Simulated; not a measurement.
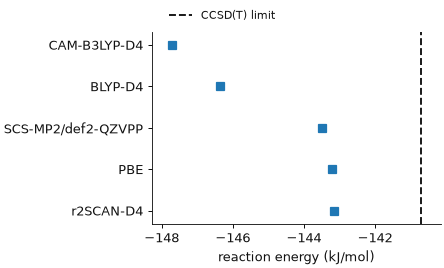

Electronic reaction energy of C₂H₉BSi (CB(C)[SiH3]) + NH₃ (N) → CH₈BNSi (CB(N)[SiH3]) + CH₄ (C) (SMILES in brackets) at several levels (functionals in def2-TZVPP unless a basis is named), isolated molecules at PBE0-D4 triple-zeta geometries, minima by their frequencies, no zero-point or thermal terms. The line is frozen-core CCSD(T) at the basis limit (MP2 extrapolated from triple and quadruple zeta, plus CCSD(T) less MP2 in a smaller set). No dispersion term is added to PBE. The distance of SCS-MP2/def2-QZVPP to the limit includes basis error.

### Which level comes closest to the line (CCSD(T) limit), and which misses most?

Closest r2SCAN-D4 (−143.2 kJ/mol) and PBE (−143.2 kJ/mol), against −140.7 kJ/mol; farthest CAM-B3LYP-D4 (−147.7 kJ/mol).

### Give the values.

```tsv
level	kJ/mol	less CCSD(T) limit
CAM-B3LYP-D4	−147.7	−7.0
BLYP-D4	−146.3	−5.6
SCS-MP2/def2-QZVPP	−143.5	−2.8
PBE	−143.2	−2.5
r2SCAN-D4	−143.2	−2.4
CCSD(T) limit	−140.7	0.0
```
